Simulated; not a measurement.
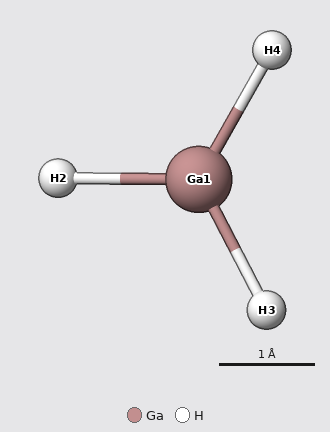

Figure 1. The structure (ball-and-stick view, seen at a tilt; atoms are numbered from 1 in the order of the input). Sticks mark near contacts. Bond lengths as drawn: Ga–H 1.58 Å.

Frequency calculation, with input and output: GaH₃

- system: GaH₃, SMILES [GaH3]
- method: PBE/def2-SVP, RKS

The geometry was optimised with PBE/def2-SVP. Figures and captions count atoms from 1; the log counts them from 0 in places.

### Input
```yaml
crystal:
  periodic: [false, false, false]
  atoms:
    - {symbol: Ga, position_ang: [0.013829, -0.015046, -0.005064]}
    - {symbol: H, position_ang: [1.262478, 0.346789, 0.895231]}
    - {symbol: H, position_ang: [-0.556901, -1.489771, -0.009587]}
    - {symbol: H, position_ang: [-0.664106, 1.097828, -0.900880]}
basis:
  gaussian: {orbitals: def2-SVP}
hamiltonian: {xc: pbe}
phonons: {temperatures: {t_min: 298.15, t_max: 298.15, t_step: 1}}
```

Run on 1 thread of Arm Neoverse V2, 112 GiB of memory available, shared host.

Launch command:
```bash
dft run job.yaml --threads 1 --pin off --max-ram 3480MiB --events-out events.jsonl --progress --plain --runs-dir runs
```

### What the program printed
```
Functional definition: PBE
  name "PBE"
  parameter kappa = 0.804
  parameter beta = 0.06672455060314922
  exchange = pbe_x(kappa = kappa, mu = beta*pi^2/3)
  correlation = pbe_c(beta = beta)
529 factors; their error is unknown
mean field evaluation 1: about -52409.5133 eV, gradient 3.1e1 eV
mean field evaluation 2: about -52409.0928 eV, gradient 4.1e1 eV
mean field evaluation 4: about -52410.9282 eV, gradient 3.2e-1 eV
mean field evaluation 8: about -52410.9079 eV, gradient 2.4e-3 eV
mean field -52410.90791660 eV, -1926.0653405459 hartree, gradient 2.5e-6 eV, S^2 0.000000; 0 other end points of the search recorded, 0 dependent functions left out
the calculation of the forces begins
reference -52410.90795069 eV, -1926.0653417984 hartree; 17, 17 occupied and 30, 30 virtual orbitals, 529 factors
these checks for a lower state are left out or cut short: stability, starts, cluster_reference, orbital_swaps, neighbouring_geometries, increment
529 factors; their error is unknown
mean field evaluation 16: about -52410.9079 eV, gradient 1.3e-5 eV
mean field -52410.90788169 eV, -1926.0653392628 hartree, gradient 1.5e-6 eV, S^2 0.000000; 0 other end points of the search recorded, 0 dependent functions left out
the calculation of the forces begins
reference -52410.90791577 eV, -1926.0653405154 hartree; 17, 17 occupied and 30, 30 virtual orbitals, 529 factors
these checks for a lower state are left out or cut short: stability, starts, cluster_reference, orbital_swaps, neighbouring_geometries, increment
529 factors; their error is unknown
mean field -52410.90788194 eV, -1926.0653392721 hartree, gradient 1.5e-6 eV, S^2 0.000000; 0 other end points of the search recorded, 0 dependent functions left out
the calculation of the forces begins
reference -52410.90791602 eV, -1926.0653405246 hartree; 17, 17 occupied and 30, 30 virtual orbitals, 529 factors
these checks for a lower state are left out or cut short: stability, starts, cluster_reference, orbital_swaps, neighbouring_geometries, increment
529 factors; their error is unknown
mean field evaluation 32: about -52410.9079 eV, gradient 1.9e-6 eV
mean field -52410.90786042 eV, -1926.0653384812 hartree, gradient 1.9e-6 eV, S^2 0.000000; 0 other end points of the search recorded, 0 dependent functions left out
the calculation of the forces begins
reference -52410.90789451 eV, -1926.0653397338 hartree; 17, 17 occupied and 30, 30 virtual orbitals, 529 factors
these checks for a lower state are left out or cut short: stability, starts, cluster_reference, orbital_swaps, neighbouring_geometries, increment
529 factors; their error is unknown
mean field -52410.90786015 eV, -1926.0653384713 hartree, gradient 1.9e-6 eV, S^2 0.000000; 0 other end points of the search recorded, 0 dependent functions left out
the calculation of the forces begins
reference -52410.90789423 eV, -1926.0653397237 hartree; 17, 17 occupied and 30, 30 virtual orbitals, 529 factors
these checks for a lower state are left out or cut short: stability, starts, cluster_reference, orbital_swaps, neighbouring_geometries, increment
529 factors; their error is unknown
mean field -52410.90789982 eV, -1926.0653399290 hartree, gradient 2.6e-6 eV, S^2 0.000000; 0 other end points of the search recorded, 0 dependent functions left out
the calculation of the forces begins
reference -52410.90793390 eV, -1926.0653411815 hartree; 17, 17 occupied and 30, 30 virtual orbitals, 529 factors
these checks for a lower state are left out or cut short: stability, starts, cluster_reference, orbital_swaps, neighbouring_geometries, increment
529 factors; their error is unknown
mean field -52410.90789973 eV, -1926.0653399259 hartree, gradient 6.8e-7 eV, S^2 0.000000; 0 other end points of the search recorded, 0 dependent functions left out
the calculation of the forces begins
reference -52410.90793382 eV, -1926.0653411784 hartree; 17, 17 occupied and 30, 30 virtual orbitals, 529 factors
these checks for a lower state are left out or cut short: stability, starts, cluster_reference, orbital_swaps, neighbouring_geometries, increment
529 factors; their error is unknown
mean field -52410.90790113 eV, -1926.0653399773 hartree, gradient 9.5e-7 eV, S^2 0.000000; 0 other end points of the search recorded, 0 dependent functions left out
the calculation of the forces begins
reference -52410.90793522 eV, -1926.0653412299 hartree; 17, 17 occupied and 30, 30 virtual orbitals, 529 factors
these checks for a lower state are left out or cut short: stability, starts, cluster_reference, orbital_swaps, neighbouring_geometries, increment
529 factors; their error is unknown
mean field evaluation 64: about -52410.9079 eV, gradient 2.4e-6 eV
mean field -52410.90790117 eV, -1926.0653399785 hartree, gradient 2.4e-6 eV, S^2 0.000000; 0 other end points of the search recorded, 0 dependent functions left out
the calculation of the forces begins
reference -52410.90793525 eV, -1926.0653412310 hartree; 17, 17 occupied and 30, 30 virtual orbitals, 529 factors
these checks for a lower state are left out or cut short: stability, starts, cluster_reference, orbital_swaps, neighbouring_geometries, increment
529 factors; their error is unknown
mean field -52410.90790842 eV, -1926.0653402449 hartree, gradient 2.3e-6 eV, S^2 0.000000; 0 other end points of the search recorded, 0 dependent functions left out
the calculation of the forces begins
reference -52410.90794250 eV, -1926.0653414974 hartree; 17, 17 occupied and 30, 30 virtual orbitals, 529 factors
these checks for a lower state are left out or cut short: stability, starts, cluster_reference, orbital_swaps, neighbouring_geometries, increment
529 factors; their error is unknown
mean field -52410.90790846 eV, -1926.0653402467 hartree, gradient 1.6e-6 eV, S^2 0.000000; 0 other end points of the search recorded, 0 dependent functions left out
the calculation of the forces begins
reference -52410.90794255 eV, -1926.0653414992 hartree; 17, 17 occupied and 30, 30 virtual orbitals, 529 factors
these checks for a lower state are left out or cut short: stability, starts, cluster_reference, orbital_swaps, neighbouring_geometries, increment
529 factors; their error is unknown
mean field -52410.90787970 eV, -1926.0653391897 hartree, gradient 1.2e-6 eV, S^2 0.000000; 0 other end points of the search recorded, 0 dependent functions left out
the calculation of the forces begins
reference -52410.90791379 eV, -1926.0653404423 hartree; 17, 17 occupied and 30, 30 virtual orbitals, 529 factors
these checks for a lower state are left out or cut short: stability, starts, cluster_reference, orbital_swaps, neighbouring_geometries, increment
529 factors; their error is unknown
mean field -52410.90787996 eV, -1926.0653391993 hartree, gradient 1.4e-6 eV, S^2 0.000000; 0 other end points of the search recorded, 0 dependent functions left out
the calculation of the forces begins
reference -52410.90791404 eV, -1926.0653404518 hartree; 17, 17 occupied and 30, 30 virtual orbitals, 529 factors
these checks for a lower state are left out or cut short: stability, starts, cluster_reference, orbital_swaps, neighbouring_geometries, increment
529 factors; their error is unknown
mean field -52410.90791383 eV, -1926.0653404440 hartree, gradient 2.4e-6 eV, S^2 0.000000; 0 other end points of the search recorded, 0 dependent functions left out
the calculation of the forces begins
reference -52410.90794791 eV, -1926.0653416964 hartree; 17, 17 occupied and 30, 30 virtual orbitals, 529 factors
these checks for a lower state are left out or cut short: stability, starts, cluster_reference, orbital_swaps, neighbouring_geometries, increment
529 factors; their error is unknown
mean field evaluation 96: about -52410.9289 eV, gradient 4.5e-2 eV
mean field -52410.90791377 eV, -1926.0653404417 hartree, gradient 2.0e-6 eV, S^2 0.000000; 0 other end points of the search recorded, 0 dependent functions left out
the calculation of the forces begins
reference -52410.90794785 eV, -1926.0653416943 hartree; 17, 17 occupied and 30, 30 virtual orbitals, 529 factors
Total energy: -52410.90795069 eV, -1926.0653417984 hartree
Atom 0 at     0.013829    -0.015046    -0.005064 Å, force     0.000030    -0.000011    -0.000035 eV/Å
Atom 1 at     1.262478     0.346789     0.895231 Å, force    -0.000010     0.000004     0.000012 eV/Å
Atom 2 at    -0.556901    -1.489771    -0.009587 Å, force    -0.000010    -0.000001     0.000013 eV/Å
Atom 3 at    -0.664106     1.097828    -0.900880 Å, force    -0.000010     0.000008     0.000010 eV/Å
Dipole moment:     0.000005     0.000004     0.000011 e Å
Vibrations: 698.91 732.10 732.19 1904.63 1918.32 1918.37 cm⁻¹, zero-point energy 0.490018 eV
```

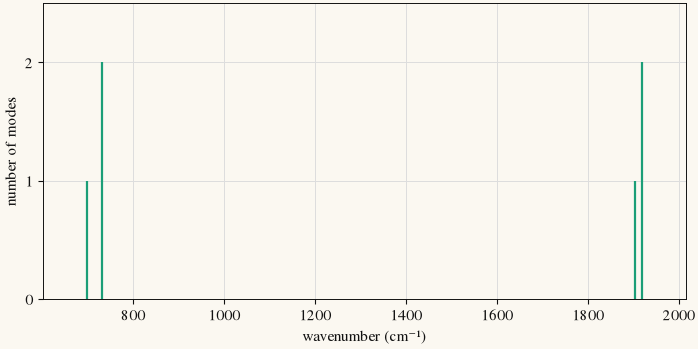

Figure 2. Harmonic vibrational wavenumbers from the force constants; neighbouring modes closer than 6 cm⁻¹ are counted in one stick. 6 modes from 699 to 1918 cm⁻¹, none imaginary.

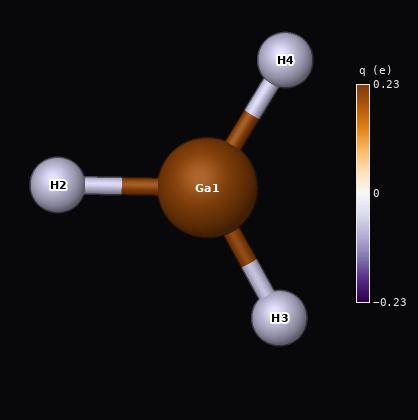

Figure 3. Mulliken charges, as the colour of each atom (ball-and-stick view, seen on its broad side; atoms are numbered from 1 in the order of the input; Mulliken charges depend strongly on the basis). By element: Ga +0.22 and H −0.07 e.

### Results in brief

| quantity | value |
| --- | --- |
| outcome | converged |
| total energy | −1926.065342 hartree |
| basis functions | 47 |
| largest force | 0.000 eV/Å |
| zero-point energy | 0.018008 hartree |
| dipole moment | 0.00 D |
| wavenumbers, lowest and highest | 699 and 1918 cm⁻¹ |
| wall time | 5.4 s |
| peak memory | 0.087 GiB |
